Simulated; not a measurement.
**Al20Ru7 (Ru on 26 % of the Al sites, one arrangement): core-level shifts**

Aim: core-level shifts of both metals in Al20Ru7 (Ru on 26 % of the Al sites, one arrangement), site by site.

Calculated with an electronic-structure code; DFT, PBEsol, plane-wave PAW, default files, scalar-relativistic.

### Step 1. The structure

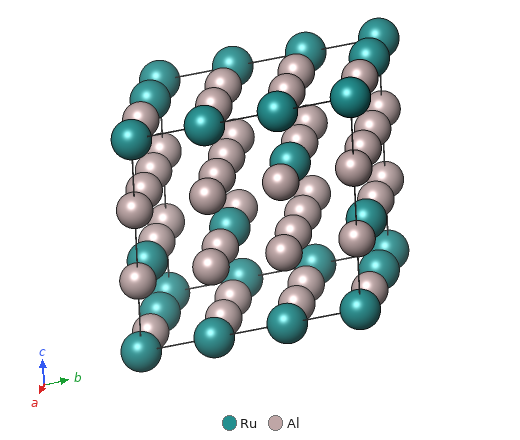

The starting structure, seen slightly off an axis (ruthenium teal, aluminium light grey). Some periodic images of atoms are drawn too.

### Step 2. Relaxing the atoms

Atoms near a foreign or missing neighbour move off the ideal sites, so they are relaxed first.

File input.yaml:

```yaml
crystal:
  lattice:
    - [0.0, 5.9738190831, 5.9738190831]
    - [5.9738190831, 0.0, 5.9738190831]
    - [5.9738190831, 5.9738190831, 0.0]
  atoms:
    - { symbol: Ru, position: [0.0, 0.0, 0.0] }
    - { symbol: Al, position: [0.0, 0.0, 0.3333333333] }
    - { symbol: Al, position: [0.0, 0.0, 0.6666666667] }
    - { symbol: Ru, position: [0.0, 0.3333333333, 0.0] }
    - { symbol: Al, position: [0.0, 0.3333333333, 0.3333333333] }
    - { symbol: Al, position: [0.0, 0.3333333333, 0.6666666667] }
    - { symbol: Ru, position: [0.0, 0.6666666667, 0.0] }
    - { symbol: Al, position: [0.0, 0.6666666667, 0.3333333333] }
    - { symbol: Al, position: [0.0, 0.6666666667, 0.6666666667] }
    - { symbol: Ru, position: [0.3333333333, 0.0, 0.0] }
    - { symbol: Al, position: [0.3333333333, 0.0, 0.3333333333] }
    - { symbol: Al, position: [0.3333333333, 0.0, 0.6666666667] }
    - { symbol: Al, position: [0.3333333333, 0.3333333333, 0.0] }
    - { symbol: Ru, position: [0.3333333333, 0.3333333333, 0.3333333333] }
    - { symbol: Al, position: [0.3333333333, 0.3333333333, 0.6666666667] }
    - { symbol: Al, position: [0.3333333333, 0.6666666667, 0.0] }
    - { symbol: Al, position: [0.3333333333, 0.6666666667, 0.3333333333] }
    - { symbol: Al, position: [0.3333333333, 0.6666666667, 0.6666666667] }
    - { symbol: Al, position: [0.6666666667, 0.0, 0.0] }
    - { symbol: Ru, position: [0.6666666667, 0.0, 0.3333333333] }
    - { symbol: Al, position: [0.6666666667, 0.0, 0.6666666667] }
    - { symbol: Al, position: [0.6666666667, 0.3333333333, 0.0] }
    - { symbol: Al, position: [0.6666666667, 0.3333333333, 0.3333333333] }
    - { symbol: Al, position: [0.6666666667, 0.3333333333, 0.6666666667] }
    - { symbol: Al, position: [0.6666666667, 0.6666666667, 0.0] }
    - { symbol: Al, position: [0.6666666667, 0.6666666667, 0.3333333333] }
    - { symbol: Ru, position: [0.6666666667, 0.6666666667, 0.6666666667] }
kpoints:
  mp_grid: { grid: [4, 4, 4] }
scf:
  occupations: { method: fermi_dirac, width: 0.08 }
  n_extra_bands: 27
hamiltonian:
  xc: pbesol
  pseudopotentials: { kind: paw }
output:
  forces: true
relax:
  f_tol: 0.04
  max_steps: 35
```

Run with:

```
> dft run input.yaml --threads 4 --pin off --max-ram 14336MiB --backend cpu --events-out ev --progress --plain --runs-dir out
```

Numbers of over 12 decimals in the logs are rounded to 6 here.

Output:

```text
scf.n_extra_bands = 27 over 86 filled bands (N_el = 172.0): the run solves 113 bands
Engine: dft, aarch64-unknown-linux-gnu
Pseudopotentials: kind: paw
Pseudopotential: Ru, paw, valence charge 16, recommended cutoff 420 eV (normal), Ru.paw
Pseudopotential: Al, paw, valence charge 3, recommended cutoff 420 eV (normal), Al.paw
Functional definition: PBEsol
  exchange = pbesol_x
  correlation = pbesol_c
Crystal: 27 atoms, lattice volume = 426.370 Å³
Basis set: ecut = 420 eV, 8363 PW (Γ), exchange–correlation on 120×120×120 points (8 copies of the dense FFT grid, shifted against one another)
Bands: 113, of which v1, the nominal top of the filled ones, is band 86 counted from 1 (85 counted from 0)
Symmetry: 1 space group operations
Space group: P1 (ITA 1), of the structure as read, at distance tolerance 7.5e-5 Å
k-points: 36 of 64 (time reversal used)
Non-local potential: Ru, projectors of the file, l = 0: 3, l = 1: 2, l = 2: 2, l = 3: 1
Non-local potential: Al, projectors of the file, l = 0: 2, l = 1: 2, l = 2: 1
PAW form: soft (Blöchl's): semilocal exchange-correlation on the pseudo side does not see the compensation charge
PAW frozen core: Ru, regenerated for the run's functional, and the local potential with it (the file was generated under x = pbe(κ = 0.804, μ = 0.219515), c = pbe(β = 0.066725))
PAW frozen core: Al, regenerated for the run's functional, and the local potential with it (the file was generated under x = pbe(κ = 0.804, μ = 0.219515), c = pbe(β = 0.066725))
PAW one-centre angular grid: Ru, 590 points (default); XC on 64 Gauss nodes
PAW one-centre angular grid: Al, 110 points (default); XC on 64 Gauss nodes
Initial density: superposition of atomic densities (neutral atoms: chi_scale 0, normalization atom), corrected by the library's trained network
Initial wavefunctions: pseudopotential atomic-orbital guess
Functional: x = pbesol(κ = 0.804, μ = 0.123457), c = pbesol(β = 0.046)
SCF iter   1: F=—  HF=-51211.997636 eV  |F-HF|=—  |Δ(HF+E_count)|=         —  Δρ=8.93e-3  dr2=5.89e-1  ethr=1.77e-3  ⟨swp⟩=6.1  Hψ=16054  notcnv=0  defer=57
preconditioner: auto → Kerker (q_TF=auto, 2.345 Å⁻¹)  [metal: Δε(μ)=0.006 eV  Ē_g=5.604 eV  σ=0.080 eV  W_gap=0.02  n_scr=88 (ndim 8)  ℏωp=19.4 eV  f_vac=0.000  D(μ)=18.47/eV (n_scr^D=168)]
SCF iter   2: F=—  HF=-51211.954606 eV  |F-HF|=—  |Δ(HF+E_count)|=   4.30e-2  Δρ=3.96e-3  dr2=1.40e-1  ethr=3.43e-4  ⟨swp⟩=1.0  Hψ=4680  notcnv=0  defer=153
SCF iter   3: F=—  HF=-51211.942475 eV  |F-HF|=—  |Δ(HF+E_count)|=   1.21e-2  Δρ=6.26e-4  dr2=2.28e-3  ethr=8.15e-5  ⟨swp⟩=1.0  Hψ=3818  notcnv=0  defer=153
SCF iter   4: F=—  HF=-51211.943010 eV  |F-HF|=—  |Δ(HF+E_count)|=   5.34e-4  Δρ=1.86e-4  dr2=3.36e-4  ethr=1.33e-6  ⟨swp⟩=2.6  Hψ=7325  notcnv=0  defer=153
iter 5 did not close the SCF: its close was put off for the readings that it lacked (scf_convergence_deferred on its scf_iter line)
SCF iter   5: F=-51211.942958 eV  HF=-51211.942966 eV  |F-HF|=8.11e-6  |Δ(HF+E_count)|=   4.42e-5  Δρ=3.93e-5  dr2=1.06e-5  ethr=1.95e-7  ⟨swp⟩=1.2  Hψ=3937  notcnv=0  defer=153
SCF iter   6: F=-51211.942963 eV  HF=-51211.942964 eV  |F-HF|=3.52e-7  |Δ(HF+E_count)|=   2.05e-6  Δρ=1.28e-5  dr2=5.36e-7  ethr=6.15e-9  ⟨swp⟩=2.0  Hψ=11690  notcnv=0
SCF 1 converged in 6 iterations: F = -51211.942963 eV  dr2 = 5.36e-7
  greatest PAW one-centre occupation: 0.999 electrons in one spin orbital (limit 2), on the Ru atom at site 26 (counted from 0), in its partial waves of l = 0
relax step   1: F+E_penalty+E_count = -51211.94296325 eV  Δ(F+E_penalty+E_count) = +0.000e0 eV  max|allowed force component| = 1.143e0 eV/Å  Δτ_max = 0.0000 Å  (6 SCF iters, dr2 threshold 4.00e-5 eV, accepted)
Initial density: handed on by an earlier stage of this run
Initial wavefunctions: those handed on with the density
SCF iter   1: F=—  HF=-51214.007267 eV  |F-HF|=—  |Δ(HF+E_count)|=         —  Δρ=1.98e-2  dr2=5.44e0  ethr=3.10e-3  ⟨swp⟩=4.0  Hψ=11266  notcnv=0  defer=212
preconditioner: auto → Kerker (q_TF=auto, 2.345 Å⁻¹)  [metal: Δε(μ)=0.007 eV  Ē_g=5.761 eV  σ=0.080 eV  W_gap=0.02  n_scr=88 (ndim 8)  ℏωp=19.4 eV  f_vac=0.000  D(μ)=15.27/eV (n_scr^D=112)]
SCF iter   2: F=—  HF=-51213.628654 eV  |F-HF|=—  |Δ(HF+E_count)|=   3.79e-1  Δρ=9.24e-3  dr2=1.49e0  ethr=3.10e-3  ⟨swp⟩=1.0  Hψ=4680  notcnv=0  defer=233
SCF iter   3: F=—  HF=-51213.454225 eV  |F-HF|=—  |Δ(HF+E_count)|=   1.74e-1  Δρ=1.87e-3  dr2=3.18e-2  ethr=8.67e-4  ⟨swp⟩=2.0  Hψ=4309  notcnv=0  defer=256
SCF iter   4: F=—  HF=-51213.450368 eV  |F-HF|=—  |Δ(HF+E_count)|=   3.86e-3  Δρ=6.07e-4  dr2=1.62e-3  ethr=1.85e-5  ⟨swp⟩=2.5  Hψ=5668  notcnv=0  defer=307
SCF iter   5: F=—  HF=-51213.450179 eV  |F-HF|=—  |Δ(HF+E_count)|=   1.90e-4  Δρ=2.00e-4  dr2=1.96e-4  ethr=9.39e-7  ⟨swp⟩=2.4  Hψ=6901  notcnv=0  defer=307
SCF iter   6: F=-51213.450156 eV  HF=-51213.450161 eV  |F-HF|=4.24e-6  |Δ(HF+E_count)|=   1.84e-5  Δρ=3.55e-5  dr2=7.33e-6  ethr=4.74e-8  ⟨swp⟩=2.1  Hψ=11125  notcnv=0
SCF 2 converged in 6 iterations: F = -51213.450156 eV  dr2 = 7.33e-6
relax step   2: F+E_penalty+E_count = -51213.45015627 eV  Δ(F+E_penalty+E_count) = -1.507e0 eV  max|allowed force component| = 4.793e-1 eV/Å  Δτ_max = 0.1969 Å  (6 SCF iters, dr2 threshold 8.16e-5 eV, accepted)
iter 1 solved again at ethr=1.11e-3 eV; its pass at ethr=3.10e-3 eV (dr2=1.90e0 eV) is discarded
SCF iter   1: F=—  HF=-51214.251672 eV  |F-HF|=—  |Δ(HF+E_count)|=         —  Δρ=1.47e-2  dr2=1.85e0  ethr=1.11e-3  ⟨swp⟩=1.0  Hψ=14156  notcnv=0  defer=287
preconditioner: auto → Kerker (q_TF=auto, 2.345 Å⁻¹)  [metal: Δε(μ)=0.004 eV  Ē_g=5.785 eV  σ=0.080 eV  W_gap=0.01  n_scr=88 (ndim 8)  ℏωp=19.4 eV  f_vac=0.000  D(μ)=14.00/eV (n_scr^D=112)]
SCF iter   2: F=—  HF=-51214.094757 eV  |F-HF|=—  |Δ(HF+E_count)|=   1.57e-1  Δρ=7.31e-3  dr2=5.06e-1  ethr=1.08e-3  ⟨swp⟩=1.0  Hψ=3750  notcnv=0  defer=287
SCF iter   3: F=—  HF=-51214.030155 eV  |F-HF|=—  |Δ(HF+E_count)|=   6.46e-2  Δρ=1.08e-3  dr2=8.97e-3  ethr=2.94e-4  ⟨swp⟩=2.5  Hψ=5203  notcnv=0  defer=292
SCF iter   4: F=—  HF=-51214.029062 eV  |F-HF|=—  |Δ(HF+E_count)|=   1.09e-3  Δρ=2.24e-4  dr2=3.19e-4  ethr=5.22e-6  ⟨swp⟩=2.4  Hψ=6312  notcnv=0  defer=318
SCF iter   5: F=—  HF=-51214.029019 eV  |F-HF|=—  |Δ(HF+E_count)|=   4.34e-5  Δρ=6.22e-5  dr2=2.04e-5  ethr=1.85e-7  ⟨swp⟩=2.7  Hψ=6826  notcnv=0  defer=318
SCF iter   6: F=-51214.029014 eV  HF=-51214.029015 eV  |F-HF|=9.56e-7  |Δ(HF+E_count)|=   4.01e-6  Δρ=1.93e-5  dr2=1.46e-6  ethr=8.35e-9  ⟨swp⟩=3.0  Hψ=10501  notcnv=0
SCF 3 converged in 6 iterations: F = -51214.029014 eV  dr2 = 1.46e-6
relax step   3: F+E_penalty+E_count = -51214.02901388 eV  Δ(F+E_penalty+E_count) = -5.789e-1 eV  max|allowed force component| = 5.773e-1 eV/Å  Δτ_max = 0.1949 Å  (6 SCF iters, dr2 threshold 1.44e-5 eV, accepted)
[... from here on, the SCF cycles and remarks between the steps are left out ...]
relax step   4: F+E_penalty+E_count = -51214.37665296 eV  Δ(F+E_penalty+E_count) = -3.476e-1 eV  max|allowed force component| = 3.539e-1 eV/Å  Δτ_max = 0.1954 Å  (6 SCF iters, dr2 threshold 5.86e-5 eV, accepted)
relax step   5: F+E_penalty+E_count = -51214.54258283 eV  Δ(F+E_penalty+E_count) = -1.659e-1 eV  max|allowed force component| = 2.582e-1 eV/Å  Δτ_max = 0.2000 Å  (6 SCF iters, dr2 threshold 4.71e-5 eV, accepted)
relax step   6: F+E_penalty+E_count = -51214.57473813 eV  Δ(F+E_penalty+E_count) = -3.216e-2 eV  max|allowed force component| = 1.087e-1 eV/Å  Δτ_max = 0.0551 Å  (6 SCF iters, dr2 threshold 2.51e-5 eV, accepted)
relax step   7: F+E_penalty+E_count = -51214.57562131 eV  Δ(F+E_penalty+E_count) = -8.832e-4 eV  max|allowed force component| = 9.532e-2 eV/Å  Δτ_max = 0.1311 Å  (6 SCF iters, dr2 threshold 2.09e-6 eV, accepted)
relax step   8: F+E_penalty+E_count = -51214.58743363 eV  Δ(F+E_penalty+E_count) = -1.181e-2 eV  max|allowed force component| = 6.007e-2 eV/Å  Δτ_max = 0.0457 Å  (6 SCF iters, dr2 threshold 1.61e-6 eV, accepted)
relax step   9: F+E_penalty+E_count = -51214.59024027 eV  Δ(F+E_penalty+E_count) = -2.807e-3 eV  max|allowed force component| = 5.415e-2 eV/Å  Δτ_max = 0.0553 Å  (7 SCF iters, accepted)
relax step  10: F+E_penalty+E_count = -51214.59259383 eV  Δ(F+E_penalty+E_count) = -2.354e-3 eV  max|allowed force component| = 1.895e-2 eV/Å  Δτ_max = 0.0366 Å  (6 SCF iters, accepted)
relax step  11: F+E_penalty+E_count = -51214.59401329 eV  Δ(F+E_penalty+E_count) = -1.419e-3 eV  max|allowed force component| = 2.740e-2 eV/Å  Δτ_max = 0.0479 Å  (6 SCF iters, accepted)
SCF iter   1: F=—  HF=-51214.608651 eV  |F-HF|=—  |Δ(HF+E_count)|=         —  Δρ=3.53e-3  dr2=5.27e-2  ethr=3.14e-4  ⟨swp⟩=4.0  Hψ=9117  notcnv=0  defer=315
preconditioner: auto → Kerker (q_TF=auto, 2.345 Å⁻¹)  [metal: Δε(μ)=0.010 eV  Ē_g=5.843 eV  σ=0.080 eV  W_gap=0.03  n_scr=88 (ndim 8)  ℏωp=19.4 eV  f_vac=0.000  D(μ)=11.88/eV (n_scr^D=64)]
SCF iter   2: F=—  HF=-51214.599360 eV  |F-HF|=—  |Δ(HF+E_count)|=   9.29e-3  Δρ=1.98e-3  dr2=1.70e-2  ethr=3.07e-5  ⟨swp⟩=1.0  Hψ=4680  notcnv=0  defer=315
SCF iter   3: F=—  HF=-51214.595166 eV  |F-HF|=—  |Δ(HF+E_count)|=   4.19e-3  Δρ=3.09e-4  dr2=5.77e-4  ethr=9.88e-6  ⟨swp⟩=2.1  Hψ=5333  notcnv=0  defer=315
SCF iter   4: F=—  HF=-51214.595066 eV  |F-HF|=—  |Δ(HF+E_count)|=   9.94e-5  Δρ=7.85e-5  dr2=4.74e-5  ethr=3.35e-7  ⟨swp⟩=2.7  Hψ=6566  notcnv=0  defer=315
SCF iter   5: F=—  HF=-51214.595544 eV  |F-HF|=—  |Δ(HF+E_count)|=   4.78e-4  Δρ=2.15e-5  dr2=1.90e-6  ethr=2.76e-8  ⟨swp⟩=2.2  Hψ=5528  notcnv=0  defer=315
SCF iter   6: F=—  HF=-51214.595544 eV  |F-HF|=—  |Δ(HF+E_count)|=   5.21e-7  Δρ=6.27e-6  dr2=1.49e-7  ethr=1.10e-9  ⟨swp⟩=2.0  Hψ=6873  notcnv=0  defer=315
SCF iter   7: F=-51214.595544 eV  HF=-51214.595544 eV  |F-HF|=7.23e-9  |Δ(HF+E_count)|=   2.47e-8  Δρ=1.43e-6  dr2=1.12e-8  ethr=5.81e-11  ⟨swp⟩=3.0  Hψ=10526  notcnv=0
SCF 12 converged in 7 iterations: F = -51214.595544 eV  dr2 = 1.12e-8
relax step  12: F+E_penalty+E_count = -51214.59554373 eV  Δ(F+E_penalty+E_count) = -1.530e-3 eV  max|allowed force component| = 3.595e-2 eV/Å  Δτ_max = 0.0747 Å  (7 SCF iters, accepted)
SCF converged after 7 iterations
Free energy (F): -51214.595544 eV
Harris-Foulkes:  -51214.595544 eV  (|F-HF|=7.23e-9)
Internal energy: -51214.344666 eV  (E = F + TS)
E sigma→0 (E₀):  -51214.470105 eV
Entropy (-TS):   -0.250878 eV (-9.292 meV/atom)
Fermi energy:    10.957329 eV
--- Per-component energies (eV) ---
  E_band       = -1299.492363
  E_kinetic    = 4067.386352
  E_local      = -18506.808651  (includes V_loc(G=0)·N_el)
  E_nonlocal   = 2627.589440
  E_hartree    = 7201.627473
  E_xc         = -2113.301660
  E_vxc        = -2252.559049  (∫ρ·V_xc dr)
  E_paw        = -32896.680613  (= ΣΔE_a)
  E_vpaw       = -1638.349920  (= ΣTr[D̂ρ^β])
  E_aug_tail   = -0.001407  (compensation charges beyond the density's cutoff)
  E_ewald      = -11596.311452
  E_core_change = 2.155852  (= ΣΔE_core)
  E_smearing   = -0.250878  (= −TS)
  E_closure    = 0.000000  (closes the sum)
  Σ components = -51214.595544   (vs F -51214.595544, Δ=0.00e0)
--- Forces (eV/Å), atoms counted from 1 ---
  atom   1  Ru    -0.02407245     0.00489582    -0.03006477
  atom   2  Al    -0.00245883    -0.00806164     0.01600047
  atom   3  Al    -0.00559415     0.00424957     0.00162883
  atom   4  Ru     0.02657335     0.02590772    -0.01062585
  atom   5  Al    -0.00359782    -0.00475118     0.00664202
  atom   6  Al     0.00330928    -0.01807524     0.00653689
  atom   7  Ru     0.02688704     0.00710422    -0.01266581
  atom   8  Al    -0.00782077     0.00062658    -0.00488415
  atom   9  Al    -0.01287804    -0.00558157     0.00425412
  atom  10  Ru    -0.00253213    -0.01132808     0.00619681
  atom  11  Al    -0.00343602     0.00370040     0.00173152
  atom  12  Al     0.01934442    -0.03262512     0.01422543
  atom  13  Al     0.01150009    -0.01119610    -0.01419752
  atom  14  Ru    -0.01419446    -0.00336277     0.00092937
  atom  15  Al     0.00800270     0.01741519    -0.01015594
  atom  16  Al     0.01201023     0.00785282     0.00837112
  atom  17  Al     0.00160064    -0.00617284    -0.00392809
  atom  18  Al    -0.01978859     0.00338641     0.03058637
  atom  19  Al    -0.00125319    -0.00699557    -0.01193165
  atom  20  Ru    -0.01065108     0.00108650     0.01494811
  atom  21  Al    -0.01591891     0.00622361    -0.01698357
  atom  22  Al     0.01542935     0.00212998    -0.01030711
  atom  23  Al     0.00230371     0.00245232     0.00440064
  atom  24  Al    -0.00276906    -0.00023219    -0.01036277
  atom  25  Al     0.00287456    -0.01706477     0.00949146
  atom  26  Al    -0.00855654     0.00247613     0.00624741
  atom  27  Ru     0.00568806     0.03595050     0.00388193
  max |Σ_I F_I| component: 3.47e-5 eV/Å
--- Relaxed structure (12 steps of the walk, 12 accepted, 0 SCFs on fresh bases) ---
  F+E_penalty+E_count = -51214.59554373 eV   max|allowed force component| = 3.595e-2 eV/Å
  atoms:
    - { symbol: Ru, position: [0.044038, 0.029548, -0.084845] }
    - { symbol: Al, position: [0.028817, 0.027379, 0.242492] }
    - { symbol: Al, position: [0.020657, -0.00451584, 0.647189] }
    - { symbol: Ru, position: [-0.053608, 0.356405, -0.00329384] }
    - { symbol: Al, position: [-0.033873, 0.359269, 0.308435] }
    - { symbol: Al, position: [-0.024513, 0.353884, 0.649607] }
    - { symbol: Ru, position: [0.029049, 0.648716, 0.017079] }
    - { symbol: Al, position: [-0.012374, 0.694339, 0.326127] }
    - { symbol: Al, position: [0.00109713, 0.651162, 0.706241] }
    - { symbol: Ru, position: [0.395455, -0.028579, 0.000719344] }
    - { symbol: Al, position: [0.362601, 0.026687, 0.301059] }
    - { symbol: Al, position: [0.376288, -0.028361, 0.637579] }
    - { symbol: Al, position: [0.296146, 0.327173, 0.0031956] }
    - { symbol: Ru, position: [0.289100, 0.376729, 0.307131] }
    - { symbol: Al, position: [0.285893, 0.278391, 0.715413] }
    - { symbol: Al, position: [0.326811, 0.690879, 0.00402635] }
    - { symbol: Al, position: [0.325689, 0.672278, 0.349123] }
    - { symbol: Al, position: [0.326884, 0.648494, 0.700602] }
    - { symbol: Al, position: [0.726385, -0.031577, 0.010694] }
    - { symbol: Ru, position: [0.681265, 0.00496605, 0.325615] }
    - { symbol: Al, position: [0.689016, -0.019863, 0.650387] }
    - { symbol: Al, position: [0.645132, 0.327402, 0.011672] }
    - { symbol: Al, position: [0.618319, 0.319997, 0.347134] }
    - { symbol: Al, position: [0.640562, 0.317094, 0.675918] }
    - { symbol: Al, position: [0.684423, 0.662778, 0.034142] }
    - { symbol: Al, position: [0.652058, 0.685010, 0.399216] }
    - { symbol: Ru, position: [0.678682, 0.654313, 0.717342] }
```

Wall time 7.1 min (4 threads of Arm Neoverse V1, shared host); peak memory 2.1 GiB.

Relaxation path:

```tsv
step	energy less that of the first step (eV)	largest force component (eV/Å)
1	0.0000	1.1427
2	-1.5072	0.4793
3	-2.0861	0.5773
4	-2.4337	0.3539
5	-2.5996	0.2582
6	-2.6318	0.1087
7	-2.6327	0.0953
8	-2.6445	0.0601
9	-2.6473	0.0541
10	-2.6496	0.0190
11	-2.6511	0.0274
12	-2.6526	0.0360
```

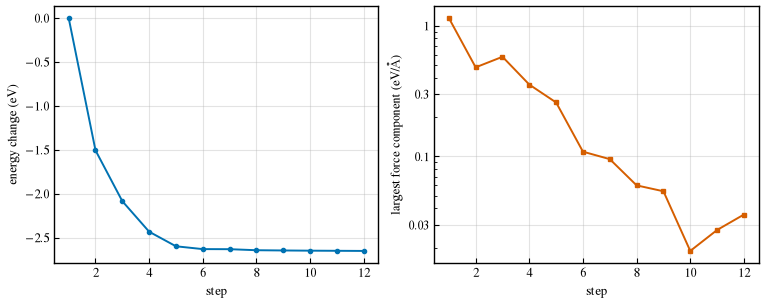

Energy and largest force along the relaxation.

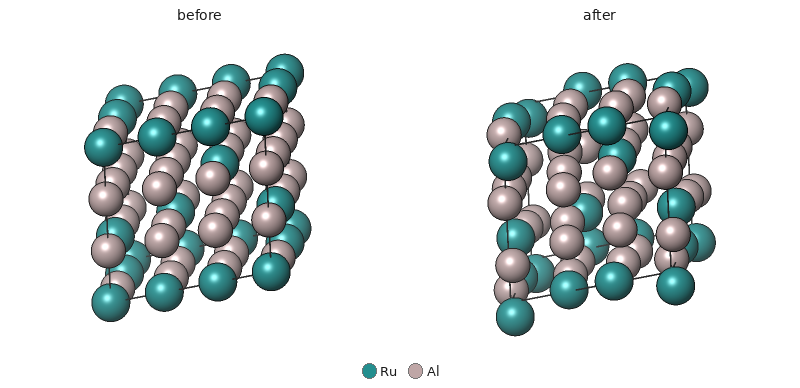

The structure before and after the relaxation, drawn at the same scale.

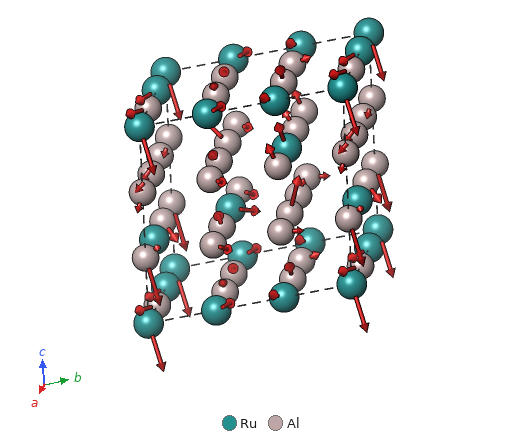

Displacements in the relaxation, exaggerated; the longest in the cell stands for 0.63 Å. Some periodic images of atoms are drawn too.

The atoms that moved most (Å):

```tsv
atom	dx	dy	dz	length
Al2	-0.379	-0.371	0.336	0.627
Al15	-0.037	0.008	-0.612	0.613
Ru1	-0.330	-0.244	0.440	0.601
Al26	0.503	0.306	0.022	0.589
Al19	-0.125	0.421	0.168	0.470
Ru10	-0.166	0.375	0.200	0.457
Ru27	0.229	0.375	-0.002	0.439
Ru14	0.103	-0.421	-0.005	0.433
```

The relaxed structure:

```cif
data_structure
_symmetry_space_group_name_H-M 'P 1'
_symmetry_Int_Tables_number 1
_cell_length_a 8.4483
_cell_length_b 8.4483
_cell_length_c 8.4483
_cell_angle_alpha 60.000
_cell_angle_beta 60.000
_cell_angle_gamma 60.000
_cell_volume 426.37
loop_
_atom_site_label
_atom_site_type_symbol
_atom_site_fract_x
_atom_site_fract_y
_atom_site_fract_z
_atom_site_occupancy
Ru1 Ru 0.04404 0.02955 0.91515 1
Al2 Al 0.02882 0.02738 0.24249 1
Al3 Al 0.02066 0.99548 0.64719 1
Ru4 Ru 0.94639 0.35641 0.99671 1
Al5 Al 0.96613 0.35927 0.30844 1
Al6 Al 0.97549 0.35388 0.64961 1
Ru7 Ru 0.02905 0.64872 0.01708 1
Al8 Al 0.98763 0.69434 0.32613 1
Al9 Al 0.00110 0.65116 0.70624 1
Ru10 Ru 0.39545 0.97142 0.00072 1
Al11 Al 0.36260 0.02669 0.30106 1
Al12 Al 0.37629 0.97164 0.63758 1
Al13 Al 0.29615 0.32717 0.00320 1
Ru14 Ru 0.28910 0.37673 0.30713 1
Al15 Al 0.28589 0.27839 0.71541 1
Al16 Al 0.32681 0.69088 0.00403 1
Al17 Al 0.32569 0.67228 0.34912 1
Al18 Al 0.32688 0.64849 0.70060 1
Al19 Al 0.72638 0.96842 0.01069 1
Ru20 Ru 0.68127 0.00497 0.32561 1
Al21 Al 0.68902 0.98014 0.65039 1
Al22 Al 0.64513 0.32740 0.01167 1
Al23 Al 0.61832 0.32000 0.34713 1
Al24 Al 0.64056 0.31709 0.67592 1
Al25 Al 0.68442 0.66278 0.03414 1
Al26 Al 0.65206 0.68501 0.39922 1
Ru27 Ru 0.67868 0.65431 0.71734 1
```

Numbers from this step:

```
free energy             : -51214.5955 eV
energy at zero smearing : -51214.4701 eV
smearing term TS        : 0.2509 eV
Fermi energy            : 10.96 eV
symmetry operations     : 1
```

The relaxation ends 98 meV an atom lower, with a largest force component of 0.036 eV/Å.

(Continued in part 2 of 3.)

[Logs are printed without paths, hosts, clocks, repeated set-up lines and the standing remarks that a program may print on its own settings, such as how far it seeks lower states.]

[Hosts, paths, dates, database ids (printed as entryN), source tags and the programs' standing remarks are cut or masked in the printed files.]

[Maps of the electrostatic potential energy from the program leave out the sawtooth potential of an applied field or a dipole correction, so their vacuum need not be flat; work functions include it.]
